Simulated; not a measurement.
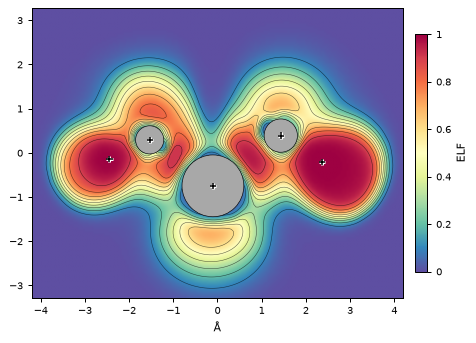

The ELF on a plane through atoms (crosses mark nuclei in the plane; grey discs cover the cores).

Level of theory: isolated molecule in a Gaussian basis; Kohn-Sham density functional theory, functional PBE0.

Candidates:
A. C3H4FNa
B. CH6NSi (doublet)
C. CH5BOSi

> Which candidate gave the map?

Candidate B: CH6NSi on the plane of atoms C1, Si3 and N2, which holds C, N, Si and H. Si–N (1.77 Å): the ELF peaks at about 0.90 between the atoms, as expected for a polar covalent bond. C–Si (1.91 Å): the ELF peaks at about 0.95 between the atoms (a shared electron pair).

Cost: 3 timed runs behind this took 2.5 to 14 s of wall time each, on 1 to 2 threads of Intel Xeon 6975P-C (Granite Rapids) or Intel Xeon Platinum 8259CL (Skylake/Cascade Lake). Shared hosts; development build.
